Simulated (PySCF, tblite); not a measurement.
# C₂H−: changes of charge

Wanted: changes of charge for C₂H− (`[C-]#C`).

Computed with tblite 0.8.0 and PySCF 2.14.0 and routines of our own; the level stands in each step. Atoms count from 0.

### Step 1. The starting structure

3 atoms, charge -1, multiplicity 1; geometry from: start built from the parent or by distance geometry.

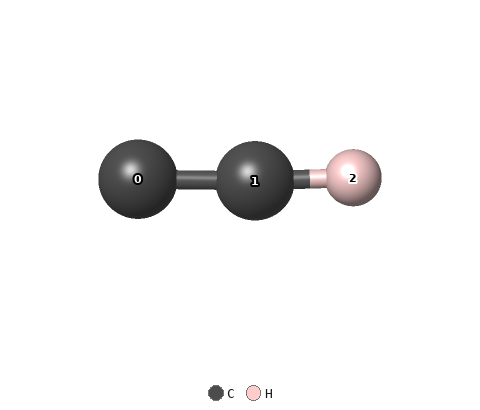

The starting geometry (carbon dark grey, hydrogen pink).

### Step 2. Optimising the geometry with GFN2-xTB

The job: settings as JSON, then the geometry in Å.

```
{"job": {"kind": "relax", "xc": "GFN2-xTB", "basis": "xTB"}, "charge": -1, "multiplicity": 1}
C      1.165800     0.238300    -0.005300
C     -0.058800     0.101500    -0.023000
H     -1.084000    -0.034500     0.003200
```

The run is started by

```
$ OMP_NUM_THREADS=1 python redox_run.py task.json out
```

This one command runs all jobs of the session in turn.

The program printed:

```text
step      E/eV     max force
  0    -130.27971    2.618
  1    -130.30919    3.546
  2    -130.36888    0.345
  3    -130.36980    0.096
  4    -130.37005    0.087
  5    -130.37046    0.115
  6    -130.37070    0.079
  7    -130.37075    0.021
  8    -130.37075    0.002
```

Along the way:

| step | energy from step 0 (eV) | largest force (eV/Å) |
| --- | --- | --- |
| 0 | 0.0000 | 2.6179 |
| 1 | -0.0295 | 3.5463 |
| 2 | -0.0892 | 0.3455 |
| 3 | -0.0901 | 0.0960 |
| 4 | -0.0903 | 0.0868 |
| 5 | -0.0908 | 0.1148 |
| 6 | -0.0910 | 0.0789 |
| 7 | -0.0910 | 0.0211 |
| 8 | -0.0910 | 0.0020 |

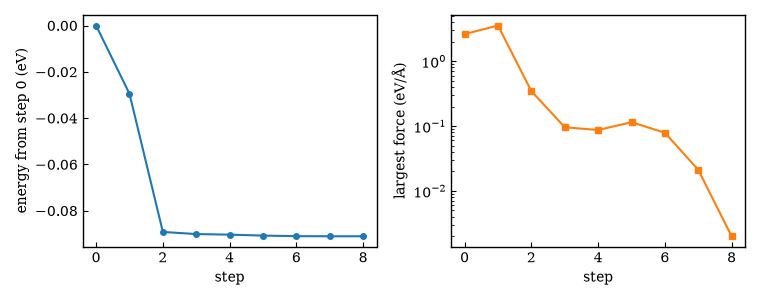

Energy and force, step by step.

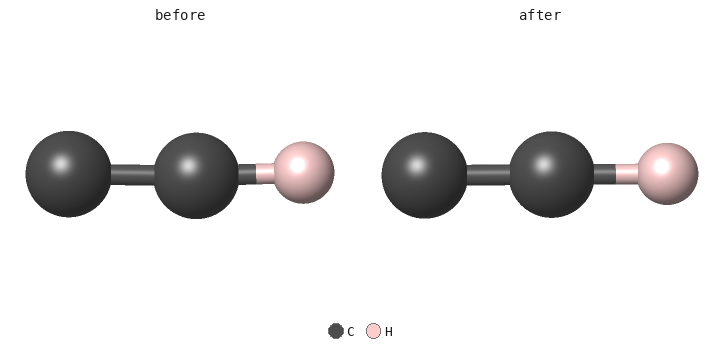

The geometry before (left) and after (right).

Distances of close pairs at the start and the end, largest changes first:

```
 bond  before (Å)  after (Å)  change (Å)
C1–H2       1.035      1.117      +0.082
C0–C1       1.232      1.226      -0.006
```

The end geometry stands in the next job.

### Step 3. Harmonic vibrations with GFN2-xTB

The job: settings as JSON, then the geometry in Å.

```
{"job": {"kind": "ir", "xc": "GFN2-xTB", "basis": "xTB"}, "charge": -1, "multiplicity": 1}
C      1.188516     0.244923    -0.012824
C     -0.028552     0.097335    -0.008133
H     -1.137001    -0.036928    -0.004150
```

The program printed:

```text
mode    cm-1     km/mol
  1     682.5      0.01
  2     682.5      0.01
  3    1994.9      8.89
  4    2505.0    819.32
ZPE 35.081  H(298)-E 44.388  G(298)-E -15.697 kJ/mol  S 201.53 J/(mol K)
```

Which atoms move in the most intense modes:

| cm⁻¹ | km/mol | atoms |
| --- | --- | --- |
| 1995 | 8.9 | C0 51 %, C1 39 % |
| 2505 | 819.3 | H2 86 %, C1 13 % |

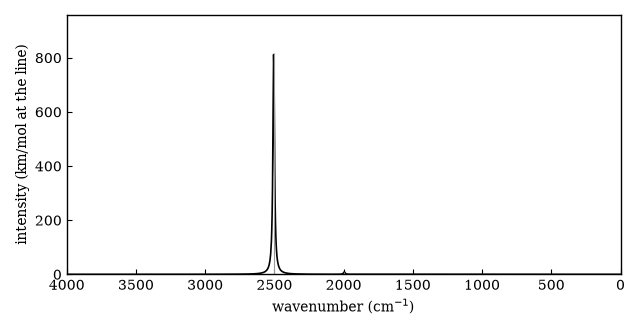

The infrared spectrum from these modes, unscaled. Lines are broadened to a width of 14 cm⁻¹ (Lorentzian).

### Step 4. Optimising the geometry at PBE0-D3(BJ)/ma-def2-SVP

The job: settings as JSON, then the geometry in Å.

```
{"job": {"xc": "PBE0", "basis": "ma-def2-SVP", "d3": "d3bj", "grid": 1, "kind": "geom"}, "charge": -1, "multiplicity": 1}
C      1.188516     0.244923    -0.012824
C     -0.028552     0.097335    -0.008133
H     -1.137001    -0.036928    -0.004150
```

The program printed:

```text
step   0  E = -76.55851552  max force = 0.070690
step   1  E = -76.55751782  max force = 0.026959
step   2  E = -76.55907703  max force = 0.010148
step   3  E = -76.55987102  max force = 0.007136
step   4  E = -76.56047419  max force = 0.001552
step   5  E = -76.56047737  max force = 0.000057
optimisation converged
```

Run time: 1.8 s. Hardware: 1 thread of Arm Neoverse V1, shared host.

Relaxation path: (the energy doesn't fall at every step)

```csv
step,energy from step 0 (eV),largest force component (eV/Å)
0,0.0000,3.6350
1,0.0271,1.3863
2,-0.0153,0.5218
3,-0.0369,0.3669
4,-0.0533,0.0798
5,-0.0534,0.0029
```

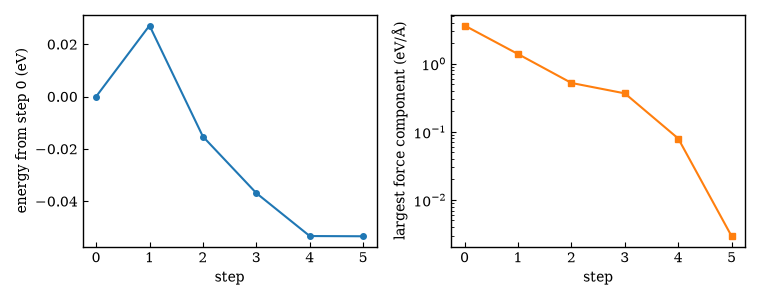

Energy and largest force along the relaxation.

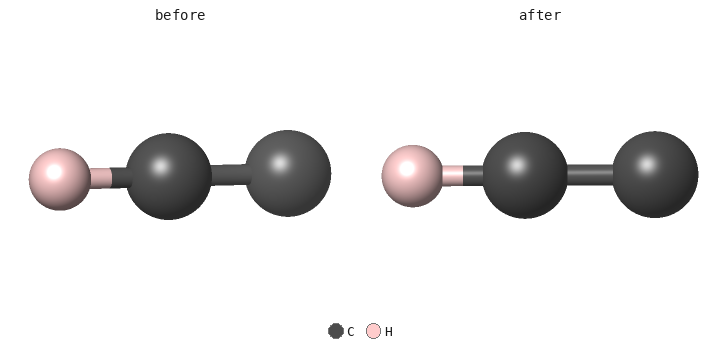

The geometry before (left) and after (right).

Distances of close pairs at the start and the end, largest changes first:

```csv
bond,before (Å),after (Å),change (Å)
C1–H2,1.117,1.080,-0.036
C0–C1,1.226,1.251,+0.025
```

The next job starts from the end point, and lists it.

| at the end point | value |
| --- | --- |
| point group (found at 0.08 Å tolerance) | Cinfv |
| rotational constants (GHz, main isotopes) | 41.405, 41.405 |

### Step 5. Harmonic vibrations (C₂H−): PBE0-D3(BJ)/ma-def2-SVP

The job: settings as JSON, then the geometry in Å.

```
{"job": {"xc": "PBE0", "basis": "ma-def2-SVP", "d3": "d3bj", "grid": 2, "kind": "hessian"}, "charge": -1, "multiplicity": 1}
C      1.150490     0.045825    -0.349814
C     -0.046921     0.104275     0.008102
H     -1.080712     0.155283     0.316759
```

The program printed:

```text
coarse grid: 2792 points
cycle   1  E = -76.4640279527  dE =  4.286e-02  |g| = 4.574e-01  |ddm| = 2.045e+00
cycle   2  E = -76.3442816170  dE =  1.197e-01  |g| = 7.469e-01  |ddm| = 1.219e+01
cycle   3  E = -76.5417435479  dE = -1.975e-01  |g| = 1.345e-01  |ddm| = 1.169e+01
cycle   4  E = -76.5460583165  dE = -4.315e-03  |g| = 5.020e-02  |ddm| = 1.705e-01
cycle   5  E = -76.5467413704  dE = -6.831e-04  |g| = 2.218e-03  |ddm| = 5.034e-02
cycle   6  E = -76.5467431025  dE = -1.732e-06  |g| = 4.745e-04  |ddm| = 1.323e-02
final grid: 27792 points
cycle   7  E = -76.5604829131  dE = -3.977e-06  |g| = 3.089e-03  |ddm| = 2.288e-02
cycle   8  E = -76.5604817940  dE =  1.119e-06  |g| = 3.629e-03  |ddm| = 2.495e-02
cycle   9  E = -76.5604863199  dE = -4.526e-06  |g| = 2.185e-04  |ddm| = 1.274e-02
cycle  10  E = -76.5604863242  dE = -4.286e-09  |g| = 1.703e-04  |ddm| = 5.466e-04
cycle  11  E = -76.5604863324  dE = -8.223e-09  |g| = 7.764e-06  |ddm| = 3.153e-04
cycle  12  E = -76.5604863324  dE = -2.146e-11  |g| = 6.184e-07  |ddm| = 5.073e-05
converged SCF energy = -76.5604863324

mode    cm-1
  1     579.8
  2     579.8
  3    1913.3
  4    3393.5
ZPE 38.677  H(298)-E 48.256  G(298)-E -12.286 kJ/mol  S 203.06 J/(mol K)
```

Run time: 3.1 s. Hardware: 1 thread of Arm Neoverse V1, shared host; peak memory 0.44 GiB.

Zero-point energy 38.68 kJ/mol (xTB gave 35.08).

### Step 6. Single point (C2H−): PBE0-D3(BJ)/ma-def2-TZVP

Geometry: PBE0-D3(BJ)/ma-def2-SVP.

The job: settings as JSON, then the geometry in Å.

```
{"job": {"kind": "sp", "xc": "PBE0", "basis": "ma-def2-TZVP", "d3": "d3bj", "grid": 2}, "charge": -1, "multiplicity": 1}
C      1.150490     0.045825    -0.349814
C     -0.046921     0.104275     0.008102
H     -1.080712     0.155283     0.316759
```

The program printed:

```text
coarse grid: 2792 points
cycle   1  E = -76.5538374043  dE =  6.346e-02  |g| = 5.010e-01  |ddm| = 1.426e+00
cycle   2  E = -76.3442520002  dE =  2.096e-01  |g| = 9.176e-01  |ddm| = 4.124e+01
cycle   3  E = -76.6420643507  dE = -2.978e-01  |g| = 1.360e-01  |ddm| = 4.067e+01
cycle   4  E = -76.6448420709  dE = -2.778e-03  |g| = 9.465e-02  |ddm| = 2.067e-01
cycle   5  E = -76.6471431312  dE = -2.301e-03  |g| = 4.036e-03  |ddm| = 1.121e-01
cycle   6  E = -76.6471486783  dE = -5.547e-06  |g| = 8.310e-04  |ddm| = 4.242e-02
final grid: 27792 points
cycle   7  E = -76.6439327036  dE = -9.754e-06  |g| = 3.478e-03  |ddm| = 3.587e-02
cycle   8  E = -76.6439309045  dE =  1.799e-06  |g| = 4.270e-03  |ddm| = 1.638e-02
cycle   9  E = -76.6439361024  dE = -5.198e-06  |g| = 6.468e-04  |ddm| = 7.424e-03
cycle  10  E = -76.6439361729  dE = -7.058e-08  |g| = 3.907e-04  |ddm| = 2.082e-03
cycle  11  E = -76.6439362149  dE = -4.200e-08  |g| = 1.392e-05  |ddm| = 7.254e-04
cycle  12  E = -76.6439362150  dE = -6.017e-11  |g| = 2.645e-06  |ddm| = 4.385e-05
converged SCF energy = -76.6439362150
```

Wall time 0.54 s (1 thread of Arm Neoverse V1, shared host).

### Step 7. Single point (C2H radical): PBE0-D3(BJ)/ma-def2-TZVP

Geometry: PBE0-D3(BJ)/ma-def2-SVP, that of another charge or spin state.

The job: settings as JSON, then the geometry in Å.

```
{"job": {"kind": "sp", "xc": "PBE0", "basis": "ma-def2-TZVP", "d3": "d3bj", "grid": 2}, "charge": 0, "multiplicity": 2}
C      1.150490     0.045825    -0.349814
C     -0.046921     0.104275     0.008102
H     -1.080712     0.155283     0.316759
```

The program printed:

```text
final grid: 27792 points
cycle   1  E = -76.5324979198  dE = -1.415e-11  |g| = 7.437e-06  |ddm| = 9.519e-06
converged SCF energy = -76.5324979198
```

It took 2.6 s on 1 thread of Arm Neoverse V1, shared host.

### Step 8. Geometry optimisation at PBE0-D3(BJ)/ma-def2-SVP

This step treats C₂H radical, labelled `[C]#C` (the label fixes atoms and charge, not where charge and spin sit).

The job: settings as JSON, then the geometry in Å.

```
{"job": {"xc": "PBE0", "basis": "ma-def2-SVP", "d3": "d3bj", "grid": 1, "kind": "geom"}, "charge": 0, "multiplicity": 2}
C      1.112542     0.046864    -0.348591
C     -0.027058     0.102065    -0.003683
H     -1.039666     0.151378     0.302214
```

The program printed:

```text
step   0  E = -76.45212528  max force = 0.042449
step   1  E = -76.45320365  max force = 0.003293
step   2  E = -76.45320761  max force = 0.000334
optimisation converged
```

Wall time 1.2 s (1 thread of Arm Neoverse V1, shared host).

Step by step:

```csv
step,energy from step 0 (eV),largest force component (eV/Å)
0,0.0000,2.1828
1,-0.0293,0.1693
2,-0.0295,0.0172
```

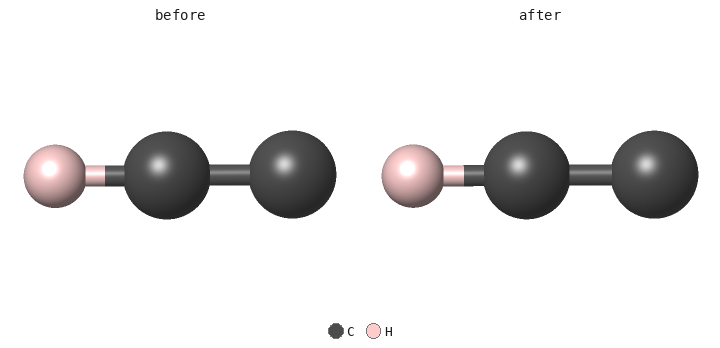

Before and after, at one scale.

Close pairs (by a distance rule), those that changed most:

| bond | before (Å) | after (Å) | change (Å) |
| --- | --- | --- | --- |
| C0–C1 | 1.192 | 1.213 | +0.021 |
| C1–H2 | 1.059 | 1.077 | +0.018 |

The end geometry stands in the next job.

| at the end point | value |
| --- | --- |
| point group (found at 0.08 Å tolerance) | Cinfv |
| rotational constants (GHz, main isotopes) | 43.703, 43.703 |
| dipole moment (D) | 0.76 |
| ⟨S²⟩ | 0.791 |

### Step 9. Harmonic vibrations (C₂H radical, [C]#C): PBE0-D3(BJ)/ma-def2-SVP

The job: settings as JSON, then the geometry in Å.

```
{"job": {"xc": "PBE0", "basis": "ma-def2-SVP", "d3": "d3bj", "grid": 2, "kind": "hessian"}, "charge": 0, "multiplicity": 2}
C      1.130809     0.047169    -0.356132
C     -0.028188     0.101656    -0.003268
H     -1.057148     0.151357     0.309347
```

The program printed:

```text
coarse grid: 2792 points
cycle   1  E = -76.4134591062  dE =  1.480e-01  |g| = 2.064e-01  |ddm| = 1.529e+00
cycle   2  E = -76.3898020262  dE =  2.366e-02  |g| = 3.017e-01  |ddm| = 6.057e-01
cycle   3  E = -76.4343372890  dE = -4.454e-02  |g| = 9.047e-02  |ddm| = 2.817e-01
cycle   4  E = -76.4391216990  dE = -4.784e-03  |g| = 1.532e-02  |ddm| = 8.725e-02
cycle   5  E = -76.4395347501  dE = -4.131e-04  |g| = 7.006e-03  |ddm| = 3.272e-02
cycle   6  E = -76.4397267790  dE = -1.920e-04  |g| = 4.110e-03  |ddm| = 2.339e-02
cycle   7  E = -76.4398328006  dE = -1.060e-04  |g| = 6.306e-04  |ddm| = 3.249e-02
cycle   8  E = -76.4398345268  dE = -1.726e-06  |g| = 9.702e-05  |ddm| = 4.129e-03
final grid: 27792 points
cycle   9  E = -76.4532112841  dE = -5.225e-06  |g| = 1.574e-03  |ddm| = 9.502e-03
cycle  10  E = -76.4532105541  dE =  7.300e-07  |g| = 2.068e-03  |ddm| = 3.053e-03
cycle  11  E = -76.4532125568  dE = -2.003e-06  |g| = 6.821e-04  |ddm| = 1.931e-03
cycle  12  E = -76.4532128344  dE = -2.776e-07  |g| = 6.541e-05  |ddm| = 6.025e-04
cycle  13  E = -76.4532128535  dE = -1.914e-08  |g| = 4.505e-05  |ddm| = 2.544e-04
cycle  14  E = -76.4532128724  dE = -1.892e-08  |g| = 2.330e-05  |ddm| = 4.028e-04
cycle  15  E = -76.4532128798  dE = -7.337e-09  |g| = 9.034e-06  |ddm| = 3.575e-04
cycle  16  E = -76.4532128807  dE = -9.670e-10  |g| = 5.130e-06  |ddm| = 1.107e-04
cycle  17  E = -76.4532128811  dE = -3.631e-10  |g| = 1.069e-06  |ddm| = 9.683e-05
cycle  18  E = -76.4532128811  dE = -7.674e-12  |g| = 2.770e-07  |ddm| = 1.368e-05
converged SCF energy = -76.4532128811

mode    cm-1
  1     543.3
  2     547.0
  3    2098.5
  4    3468.4
ZPE 39.819  H(298)-E 49.508  G(298)-E -12.788 kJ/mol  S 208.94 J/(mol K)
```

Run time: 5.8 s. Hardware: 1 thread of Arm Neoverse V1, shared host; peak memory 0.49 GiB.

Zero-point energy 39.82 kJ/mol (xTB gave 37.26).

(Part 1 of 3 ends here.)
